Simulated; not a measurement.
# Au(110) / 3 × (3 Pd(110), 3 Au(110)) / Au(110): do interface resistances add?, part 2 of 2

Aim: resistance against the number of bilayers, first Au(110) / 3 × (3 Pd(110), 3 Au(110)) / Au(110).

unnamed code; plane-wave DFT, PBE, PAW files; ballistic transport by layer matching (Landauer), zero bias; PAW set soft_1 (the session's first sound run).

So far. Step 2 (With 3 films): The lead's potential steps by 3.5 meV from period to period, small in itself. The program estimates the junction's conductance to 6.1 % from the k-mesh, 1 % from the leads' distance from neutral and 1.7 % from their steps.

## 3. With 4 films, bilayers 4

The stack now holds 4 films; the k-mesh follows the cell, and the energies span -0.27 to 0.27 eV.

System of this step: Au(110) / 4 × (3 Pd(110), 3 Au(110)) / Au(110). The cell holds 34 atoms: 22 Au and 12 Pd. Cell: a = 2.884 Å, b = 4.078 Å, c = 46.734 Å, α = 90.0°, β = 90.0°, γ = 90.0°. It derives from Au and Pd. Regions: lead, 13 atoms (13 Au); films, 21 atoms (12 Pd and 9 Au). The structure is stacked along c, and the current runs across the ab planes.

The input, input.yaml:

```yaml
crystal:
  lattice:
    - [2.8837582304, 0.0, 0.0]
    - [0.0, 4.07825, 0.0]
    - [0.0, 0.0, 46.734440583]
  atoms:
    - { symbol: Au, position: [0.0, 0.0, 0.0154263012] }
    - { symbol: Au, position: [0.5, 0.5, 0.0462789036] }
    - { symbol: Au, position: [0.0, 0.0, 0.0771315061] }
    - { symbol: Au, position: [0.5, 0.5, 0.1079841085] }
    - { symbol: Au, position: [0.0, 0.0, 0.1388367109] }
    - { symbol: Au, position: [0.5, 0.5, 0.1696893134] }
    - { symbol: Pd, position: [0.0, 0.0, 0.198500729] }
    - { symbol: Pd, position: [0.5, 0.5, 0.2252709579] }
    - { symbol: Pd, position: [0.0, 0.0, 0.2520411868] }
    - { symbol: Au, position: [0.5, 0.5, 0.2808526024] }
    - { symbol: Au, position: [0.0, 0.0, 0.3117052049] }
    - { symbol: Au, position: [0.5, 0.5, 0.3425578073] }
    - { symbol: Pd, position: [0.0, 0.0, 0.3713692229] }
    - { symbol: Pd, position: [0.5, 0.5, 0.3981394518] }
    - { symbol: Pd, position: [0.0, 0.0, 0.4249096807] }
    - { symbol: Au, position: [0.5, 0.5, 0.4537210964] }
    - { symbol: Au, position: [0.0, 0.0, 0.4845736988] }
    - { symbol: Au, position: [0.5, 0.5, 0.5154263012] }
    - { symbol: Pd, position: [0.0, 0.0, 0.5442377169] }
    - { symbol: Pd, position: [0.5, 0.5, 0.5710079457] }
    - { symbol: Pd, position: [0.0, 0.0, 0.5977781746] }
    - { symbol: Au, position: [0.5, 0.5, 0.6265895903] }
    - { symbol: Au, position: [0.0, 0.0, 0.6574421927] }
    - { symbol: Au, position: [0.5, 0.5, 0.6882947951] }
    - { symbol: Pd, position: [0.0, 0.0, 0.7171062108] }
    - { symbol: Pd, position: [0.5, 0.5, 0.7438764397] }
    - { symbol: Pd, position: [0.0, 0.0, 0.7706466685] }
    - { symbol: Au, position: [0.5, 0.5, 0.7994580842] }
    - { symbol: Au, position: [0.0, 0.0, 0.8303106866] }
    - { symbol: Au, position: [0.5, 0.5, 0.8611632891] }
    - { symbol: Au, position: [0.0, 0.0, 0.8920158915] }
    - { symbol: Au, position: [0.5, 0.5, 0.9228684939] }
    - { symbol: Au, position: [0.0, 0.0, 0.9537210964] }
    - { symbol: Au, position: [0.5, 0.5, 0.9845736988] }
kpoints:
  mp_grid: { grid: [13, 9, 1] }
hamiltonian:
  xc: pbe
  pseudopotentials: { kind: paw, paw: { folder: soft_1 } }
scf:
  occupations: { method: fermi_dirac, width: 0.1 }
output:
  transmission:
    leads: [[0, 1]]
    kmesh: [26, 18]
    e_range: [-0.27, 0.27]
    de: 0.036
  write_potential: true
  write_density: true
  volumetric_format: npy
```

On the command line:

```
> dft run input.yaml --threads 4 --pin off --max-ram 8192MiB --backend cpu --events-out ev --progress --plain --runs-dir out
```

Numbers of over 12 decimals in the logs are rounded to 6 here.

Log:

```text
[...]
Crystal: 34 atoms, lattice volume = 549.629 Å³
Basis set: ecut = 420 eV, 10781 PW (Γ)
Bands: 381, of which v1, the nominal top of the filled ones, is band 317 counted from 1 (316 counted from 0)
Symmetry: 8 space group operations
[...]
k-points: 35 of 117
[...]
--- Transmission ---
  basis      : 101 plane waves across, 78 finite elements along
  points     : 140, standing for a mesh of 26 x 18
[...]
filled         : 10.9 meV under the level at which it is neutral
    channels       : 1.395299e0 a spin
[...]
slowest decay  : 0.1112 /Å at (0.0769, 0.5000)
  junction   : crystal 0 to crystal 0, -0.70 to 44.59 Å
    transmission   : 8.822254e-1 a spin
[...]
resistance     : 6.6947e-4 Ω µm² beyond half of each lead's own
[key lines of the parts left out:]
SCF converged after 15 iterations
Free energy (F): -373001.350410 eV
Fermi energy:    20.248976 eV
```

Wall time 9.5 min (4 threads of AMD EPYC 7B13 (Zen 3), shared host); peak memory 6.7 GiB; 35 min of CPU time.

Numbers from this step:

* free energy: -373001.3504 eV
* energy at zero smearing: -373001.0006 eV
* Fermi energy: 20.25 eV
* step of the lead's potential: 3.4 meV
* conductance of the junction: 5.68e14 S/m²
* junction conductance per cell: 0.8626 G₀
* estimated errors of the junction's conductance: 0.2, 0, 7, 2, 1.2 % (energy step, band edges, k-mesh, leads' steps, distance from neutral)
* area resistance that the stack adds (contact term taken off, spin by spin): 0.6695 fΩ m²

Per spin. Table of transmission, zone mean by energy, zero at the Fermi level:

| energy (eV) | transmission, zone mean |
| --- | --- |
| -0.270 | 0.759 |
| -0.234 | 0.767 |
| -0.198 | 0.777 |
| -0.162 | 0.781 |
| -0.126 | 0.782 |
| -0.090 | 0.794 |
| -0.054 | 0.808 |
| -0.018 | 0.836 |
| 0.018 | 0.882 |
| 0.054 | 0.914 |
| 0.090 | 0.935 |
| 0.126 | 0.965 |
| 0.162 | 0.990 |
| 0.198 | 1.02 |
| 0.234 | 1.02 |
| 0.270 | 1.02 |

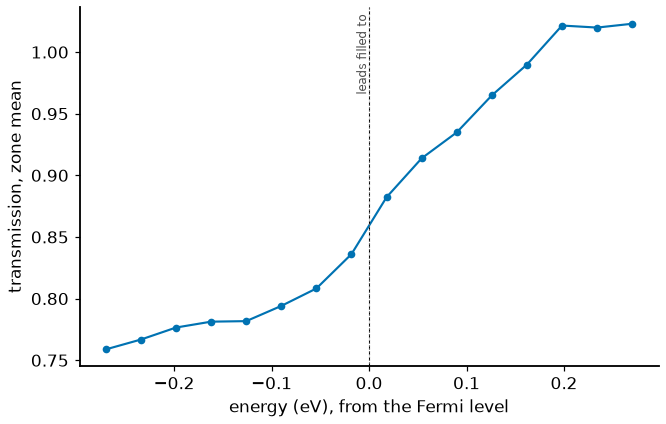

Transmission, zone mean against energy.

The conductance of the junction is 5.7e14 S/m², 2.3 % under the 5.8e14 S/m² of the last finished run, within the error estimates, leads' steps apart, of 6.1 and 7 %.

## 4. With 5 films, bilayers 5

The stack now holds 5 films; the k-mesh follows the cell, and the energies span -0.27 to 0.27 eV.

System of this step: Au(110) / 5 × (3 Pd(110), 3 Au(110)) / Au(110). The cell holds 40 atoms: 25 Au and 15 Pd. Cell: a = 2.884 Å, b = 4.078 Å, c = 54.813 Å, α = 90.0°, β = 90.0°, γ = 90.0°. It derives from Au and Pd. Regions: lead, 13 atoms (13 Au); films, 27 atoms (15 Pd and 12 Au). The structure is stacked along c, and the current runs across the ab planes.

The input, input.yaml:

```yaml
crystal:
  lattice:
    - [2.8837582304, 0.0, 0.0]
    - [0.0, 4.07825, 0.0]
    - [0.0, 0.0, 54.8133529408]
  atoms:
    - { symbol: Au, position: [0.0, 0.0, 0.0131526265] }
    - { symbol: Au, position: [0.5, 0.5, 0.0394578795] }
    - { symbol: Au, position: [0.0, 0.0, 0.0657631324] }
    - { symbol: Au, position: [0.5, 0.5, 0.0920683854] }
    - { symbol: Au, position: [0.0, 0.0, 0.1183736384] }
    - { symbol: Au, position: [0.5, 0.5, 0.1446788913] }
    - { symbol: Pd, position: [0.0, 0.0, 0.169243807] }
    - { symbol: Pd, position: [0.5, 0.5, 0.1920683854] }
    - { symbol: Pd, position: [0.0, 0.0, 0.2148929638] }
    - { symbol: Au, position: [0.5, 0.5, 0.2394578795] }
    - { symbol: Au, position: [0.0, 0.0, 0.2657631324] }
    - { symbol: Au, position: [0.5, 0.5, 0.2920683854] }
    - { symbol: Pd, position: [0.0, 0.0, 0.3166333011] }
    - { symbol: Pd, position: [0.5, 0.5, 0.3394578795] }
    - { symbol: Pd, position: [0.0, 0.0, 0.3622824578] }
    - { symbol: Au, position: [0.5, 0.5, 0.3868473735] }
    - { symbol: Au, position: [0.0, 0.0, 0.4131526265] }
    - { symbol: Au, position: [0.5, 0.5, 0.4394578795] }
    - { symbol: Pd, position: [0.0, 0.0, 0.4640227951] }
    - { symbol: Pd, position: [0.5, 0.5, 0.4868473735] }
    - { symbol: Pd, position: [0.0, 0.0, 0.5096719519] }
    - { symbol: Au, position: [0.5, 0.5, 0.5342368676] }
    - { symbol: Au, position: [0.0, 0.0, 0.5605421205] }
    - { symbol: Au, position: [0.5, 0.5, 0.5868473735] }
    - { symbol: Pd, position: [0.0, 0.0, 0.6114122892] }
    - { symbol: Pd, position: [0.5, 0.5, 0.6342368676] }
    - { symbol: Pd, position: [0.0, 0.0, 0.657061446] }
    - { symbol: Au, position: [0.5, 0.5, 0.6816263616] }
    - { symbol: Au, position: [0.0, 0.0, 0.7079316146] }
    - { symbol: Au, position: [0.5, 0.5, 0.7342368676] }
    - { symbol: Pd, position: [0.0, 0.0, 0.7588017833] }
    - { symbol: Pd, position: [0.5, 0.5, 0.7816263616] }
    - { symbol: Pd, position: [0.0, 0.0, 0.80445094] }
    - { symbol: Au, position: [0.5, 0.5, 0.8290158557] }
    - { symbol: Au, position: [0.0, 0.0, 0.8553211087] }
    - { symbol: Au, position: [0.5, 0.5, 0.8816263616] }
    - { symbol: Au, position: [0.0, 0.0, 0.9079316146] }
    - { symbol: Au, position: [0.5, 0.5, 0.9342368676] }
    - { symbol: Au, position: [0.0, 0.0, 0.9605421205] }
    - { symbol: Au, position: [0.5, 0.5, 0.9868473735] }
kpoints:
  mp_grid: { grid: [13, 9, 1] }
hamiltonian:
  xc: pbe
  pseudopotentials: { kind: paw, paw: { folder: soft_1 } }
scf:
  occupations: { method: fermi_dirac, width: 0.1 }
output:
  transmission:
    leads: [[0, 1]]
    kmesh: [26, 18]
    e_range: [-0.27, 0.27]
    de: 0.036
  write_potential: true
  write_density: true
  volumetric_format: npy
```

Log:

```text
[...]
Crystal: 40 atoms, lattice volume = 644.643 Å³
Basis set: ecut = 420 eV, 12619 PW (Γ)
Bands: 447, of which v1, the nominal top of the filled ones, is band 373 counted from 1 (372 counted from 0)
Symmetry: 8 space group operations
[...]
k-points: 35 of 117
[...]
--- Transmission ---
  basis      : 101 plane waves across, 92 finite elements along
  points     : 140, standing for a mesh of 26 x 18
[...]
filled         : 0.5 meV under the level at which it is neutral
    channels       : 1.386752e0 a spin
[...]
slowest decay  : 0.0227 /Å at (0.0769, 0.4444)
  junction   : crystal 0 to crystal 0, -0.70 to 52.67 Å
    transmission   : 8.763935e-1 a spin
[...]
resistance     : 6.7825e-4 Ω µm² beyond half of each lead's own
[key lines of the parts left out:]
SCF converged after 15 iterations
Free energy (F): -433373.718138 eV
Fermi energy:    20.223924 eV
```

It took 13 min on 4 threads; peak memory 6.6 GiB.

This step gave:

```
free energy                                                                : -433373.7181 eV
energy at zero smearing                                                    : -433373.2998 eV
Fermi energy                                                               : 20.22 eV
step of the lead's potential                                               : 3.3 meV
conductance of the junction                                                : 5.65e14 S/m²
junction conductance per cell                                              : 0.8582 G₀
estimated errors of the junction's conductance                             : 0.1, 0.2, 7.3, 2.1, 0 % (energy step, band edges, k-mesh, leads' steps, distance from neutral)
area resistance that the stack adds (contact term taken off, spin by spin) : 0.6783 fΩ m²
```

Per spin. Table of transmission, zone mean by energy, zero at the Fermi level:

| energy (eV) | transmission, zone mean |
| --- | --- |
| -0.270 | 0.759 |
| -0.234 | 0.756 |
| -0.198 | 0.778 |
| -0.162 | 0.758 |
| -0.126 | 0.767 |
| -0.090 | 0.791 |
| -0.054 | 0.805 |
| -0.018 | 0.847 |
| 0.018 | 0.876 |
| 0.054 | 0.892 |
| 0.090 | 0.926 |
| 0.126 | 0.966 |
| 0.162 | 0.994 |
| 0.198 | 0.993 |
| 0.234 | 1.01 |
| 0.270 | 1.00 |

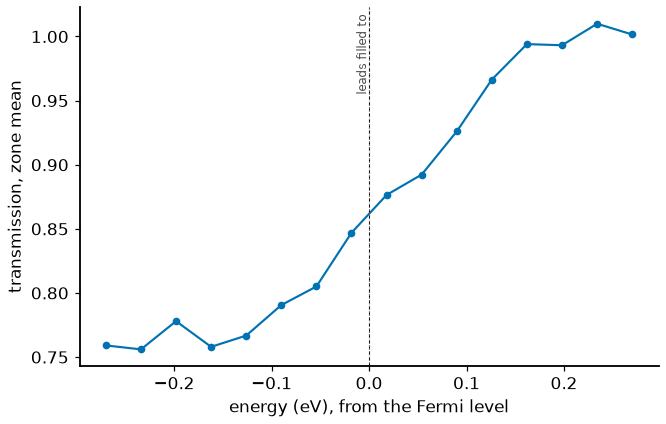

Transmission, zone mean, plotted against energy.

The conductance of the junction is 5.7e14 S/m², 0.51 % under the 5.7e14 S/m² of the last finished run, within the error estimates, leads' steps apart, of 7 and 7.3 %.

## 5. The ladder

Times are for 4 threads of AMD EPYC 7B13 (Zen 3), shared host. The runs compared:

| no. | bilayers | area resistance that the stack adds (contact term taken off, spin by spin) (fΩ m²) | conductance of the junction (S/m²) | time | memory (GiB) |
| --- | --- | --- | --- | --- | --- |
| 1 | 3 | 0.6291 | 5.82e14 | 13 min | 4.7 |
| 2 | 4 | 0.6695 | 5.68e14 | 9.5 min | 6.7 |
| 3 | 5 | 0.6783 | 5.65e14 | 13 min | 6.6 |

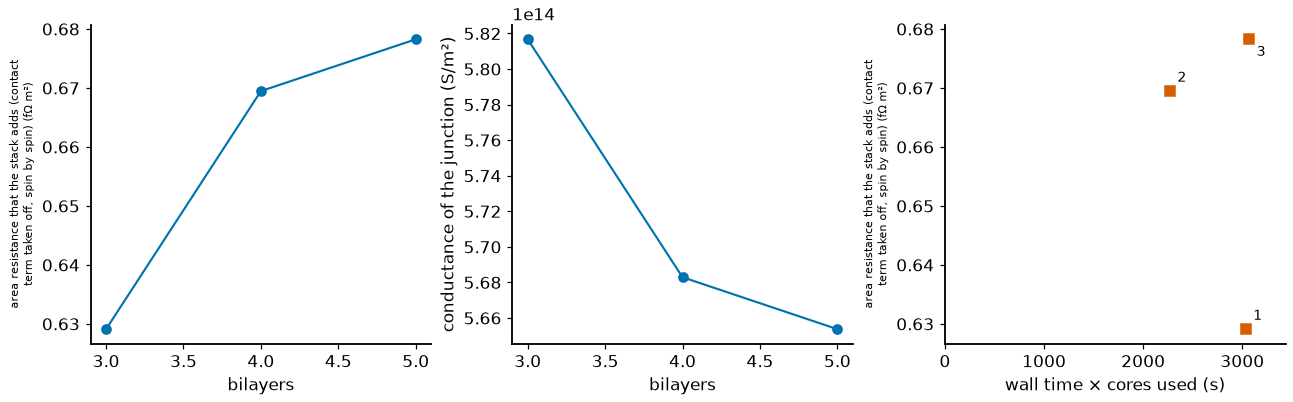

The series as plots; the last panel sets the first result against cost, with the runs numbered as in the table.

## 6. With 4 films

This step: plane-wave DFT, LDA, PAW files; ballistic transport by layer matching (Landauer), zero bias; changed: hamiltonian.xc = "lda"; PAW set soft_1.

System of this step: Au(110) / 4 × (3 Pd(110), 3 Au(110)) / Au(110). The cell holds 34 atoms: 22 Au and 12 Pd. Its edges and angles: a = 2.884 Å, b = 4.078 Å, c = 46.734 Å, α = 90.0°, β = 90.0°, γ = 90.0°. It derives from Au and Pd. Regions: lead, 13 atoms (13 Au); films, 21 atoms (12 Pd and 9 Au). The structure is stacked along c, and the current runs across the ab planes.

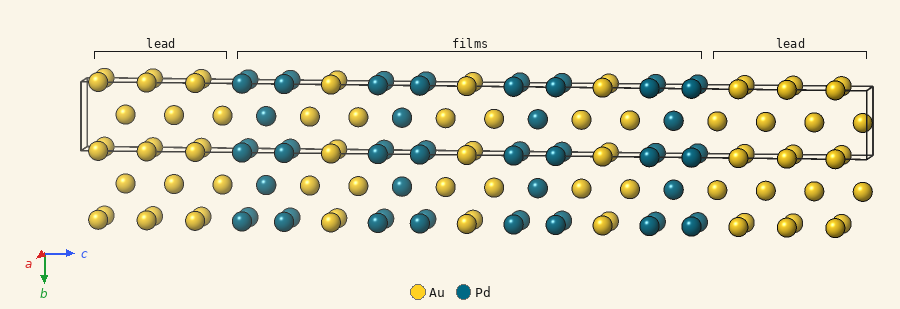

The cell of this step (gold yellow, palladium blue). 1×2×1 cells are drawn. Some periodic images of atoms are drawn too.

The input, input.yaml:

```yaml
crystal:
  lattice:
    - [2.8837582304, 0.0, 0.0]
    - [0.0, 4.07825, 0.0]
    - [0.0, 0.0, 46.734440583]
  atoms:
    - { symbol: Au, position: [0.0, 0.0, 0.0154263012] }
    - { symbol: Au, position: [0.5, 0.5, 0.0462789036] }
    - { symbol: Au, position: [0.0, 0.0, 0.0771315061] }
    - { symbol: Au, position: [0.5, 0.5, 0.1079841085] }
    - { symbol: Au, position: [0.0, 0.0, 0.1388367109] }
    - { symbol: Au, position: [0.5, 0.5, 0.1696893134] }
    - { symbol: Pd, position: [0.0, 0.0, 0.198500729] }
    - { symbol: Pd, position: [0.5, 0.5, 0.2252709579] }
    - { symbol: Pd, position: [0.0, 0.0, 0.2520411868] }
    - { symbol: Au, position: [0.5, 0.5, 0.2808526024] }
    - { symbol: Au, position: [0.0, 0.0, 0.3117052049] }
    - { symbol: Au, position: [0.5, 0.5, 0.3425578073] }
    - { symbol: Pd, position: [0.0, 0.0, 0.3713692229] }
    - { symbol: Pd, position: [0.5, 0.5, 0.3981394518] }
    - { symbol: Pd, position: [0.0, 0.0, 0.4249096807] }
    - { symbol: Au, position: [0.5, 0.5, 0.4537210964] }
    - { symbol: Au, position: [0.0, 0.0, 0.4845736988] }
    - { symbol: Au, position: [0.5, 0.5, 0.5154263012] }
    - { symbol: Pd, position: [0.0, 0.0, 0.5442377169] }
    - { symbol: Pd, position: [0.5, 0.5, 0.5710079457] }
    - { symbol: Pd, position: [0.0, 0.0, 0.5977781746] }
    - { symbol: Au, position: [0.5, 0.5, 0.6265895903] }
    - { symbol: Au, position: [0.0, 0.0, 0.6574421927] }
    - { symbol: Au, position: [0.5, 0.5, 0.6882947951] }
    - { symbol: Pd, position: [0.0, 0.0, 0.7171062108] }
    - { symbol: Pd, position: [0.5, 0.5, 0.7438764397] }
    - { symbol: Pd, position: [0.0, 0.0, 0.7706466685] }
    - { symbol: Au, position: [0.5, 0.5, 0.7994580842] }
    - { symbol: Au, position: [0.0, 0.0, 0.8303106866] }
    - { symbol: Au, position: [0.5, 0.5, 0.8611632891] }
    - { symbol: Au, position: [0.0, 0.0, 0.8920158915] }
    - { symbol: Au, position: [0.5, 0.5, 0.9228684939] }
    - { symbol: Au, position: [0.0, 0.0, 0.9537210964] }
    - { symbol: Au, position: [0.5, 0.5, 0.9845736988] }
kpoints:
  mp_grid: { grid: [13, 9, 1] }
hamiltonian:
  xc: lda
  pseudopotentials: { kind: paw, paw: { folder: soft_1 }, xc_functional: pbe }
scf:
  occupations: { method: fermi_dirac, width: 0.1 }
output:
  transmission:
    leads: [[0, 1]]
    kmesh: [26, 18]
    e_range: [-0.27, 0.27]
    de: 0.036
  write_potential: true
  write_density: true
  volumetric_format: npy
```

Log:

```text
[...]
Crystal: 34 atoms, lattice volume = 549.629 Å³
Basis set: ecut = 420 eV, 10781 PW (Γ)
Bands: 381, of which v1, the nominal top of the filled ones, is band 317 counted from 1 (316 counted from 0)
Symmetry: 8 space group operations
[...]
k-points: 35 of 117
[...]
SCF iter   1: F=—  HF=-365226.629956 eV  |F-HF|=—  |Δ(HF+E_count)|=         —  Δρ=1.20e-1  dr2=2.49e2  ethr=3.10e-3  ⟨swp⟩=4.2  Hψ=39471  notcnv=0  defer=512
[...]
SCF iter  14: F=-365196.479779 eV  HF=-365196.479779 eV  |F-HF|=6.40e-8  |Δ(HF+E_count)|=   1.73e-8  Δρ=1.18e-6  dr2=6.50e-8  ethr=1.58e-11  ⟨swp⟩=10.3  Hψ=53987  notcnv=0
SCF 1 converged in 14 iterations: F = -365196.479779 eV  dr2 = 6.50e-8
[...]
transmission: 1092 of 10920 steps passed
transmission: 2184 of 10920 steps passed
[...]
transmission: 10920 of 10920 steps passed
SCF converged after 14 iterations
Free energy (F): -365196.479779 eV
[...]
Internal energy: -365195.763635 eV  (E = F + TS)
E sigma→0 (E₀):  -365196.121707 eV
Entropy (-TS):   -0.716144 eV (-21.063 meV/atom)
Fermi energy:    19.853859 eV
[...]
--- Band table (eV; the first three rows and the last of 35) ---
  k-point 0: bands = [... 313 lower, 19.4290, 19.4358, 19.5399, 19.5399, 19.9077, 19.9112, 19.9165, 19.9212, ... 60 higher]
  k-point 1: bands = [... 313 lower, 19.4366, 19.4636, 19.5050, 19.5075, 19.8257, 19.8317, 19.8389, 19.8443, ... 60 higher]
  k-point 2: bands = [... 313 lower, 19.3979, 19.5319, 19.5323, 19.5366, 19.5418, 19.6250, 19.6298, 19.6424, ... 60 higher]
  k-point 34: bands = [... 313 lower, 20.5865, 21.1658, 21.2032, 21.3648, 21.4581, 22.0456, 22.1326, 22.1646, ... 60 higher]
--- Transmission ---
  basis      : 101 plane waves across, 78 finite elements along
  points     : 140, standing for a mesh of 26 x 18
[...]
filled         : 12.0 meV under the level at which it is neutral
    channels       : 1.399573e0 a spin
[...]
slowest decay  : 0.1120 /Å at (0.0769, 0.5000)
  junction   : crystal 0 to crystal 0, -0.70 to 44.59 Å
    transmission   : 8.810472e-1 a spin
[...]
resistance     : 6.7879e-4 Ω µm² beyond half of each lead's own
```

Wall time 9.2 min (4 threads); peak memory 6.7 GiB.

Numbers from this step:

```yaml
free_energy: -365196.4798 eV
energy_at_zero_smearing: -365196.1217 eV
fermi_energy: 19.85 eV
step_of_the_lead_s_potential: 3.4 meV
ballistic_conductance_of_the_lead: 9.18e14 S/m²
estimated_errors_of_the_lead_s_conductance: 0, 4.8, 0 % (band edges, k-mesh, distance from neutral)
lead_conductance_per_cell: 1.394 G₀
conductance_of_the_junction: 5.66e14 S/m²
junction_conductance_per_cell: 0.8585 G₀
estimated_errors_of_the_junction_s_conductance: 0.4, 0, 7, 2.1, 1.3 % (energy step, band edges, k-mesh, leads' steps, distance from neutral)
area_resistance_that_the_stack_adds_contact_term_taken_off_spin_by_spin: 0.6788 fΩ m²
```

Per spin. Table of transmission, zone mean by energy, zero at the Fermi level:

| energy (eV) | transmission, zone mean |
| --- | --- |
| -0.270 | 0.780 |
| -0.234 | 0.783 |
| -0.198 | 0.785 |
| -0.162 | 0.778 |
| -0.126 | 0.785 |
| -0.090 | 0.800 |
| -0.054 | 0.800 |
| -0.018 | 0.842 |
| 0.018 | 0.881 |
| 0.054 | 0.910 |
| 0.090 | 0.930 |
| 0.126 | 0.965 |
| 0.162 | 0.985 |
| 0.198 | 1.02 |
| 0.234 | 1.02 |
| 0.270 | 1.03 |

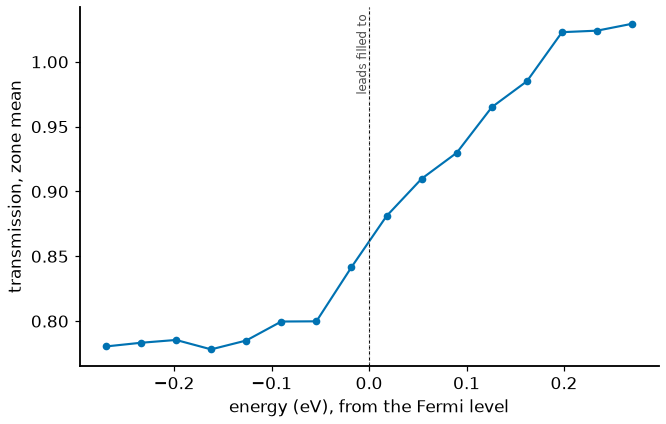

Transmission, zone mean, plotted against energy.

With the changed settings the conductance of the junction moves by -0.47 % from the earlier run's 5.7e14 S/m².

## 7. Outcome

```json
{
 "area resistance, 3 films": "0.629 fΩ m²",
 "area resistance, 4 films": "0.669 fΩ m²",
 "area resistance, 5 films": "0.678 fΩ m²"
}
```

**Reading.** The stack adds 0.63 fΩ m² with 3 films and 0.68 fΩ m² with 5. From 4 films on no step exceeds the two runs' error estimates together, so further interfaces add little that these runs resolve. Atoms sit on ideal sites and aren't relaxed. Spin-orbit coupling is left out, which matters for Au. Pd(110) is stretched by 4.8 % in plane to fit Au(110), at its own atomic volume.

[Logs are printed without paths, hosts, clocks, repeated set-up lines and the standing remarks that a program may print on its own settings, such as how far it seeks lower states.]

[Hosts, paths, dates, database ids (printed as entryN), source tags and the programs' standing remarks are cut or masked in the printed files.]
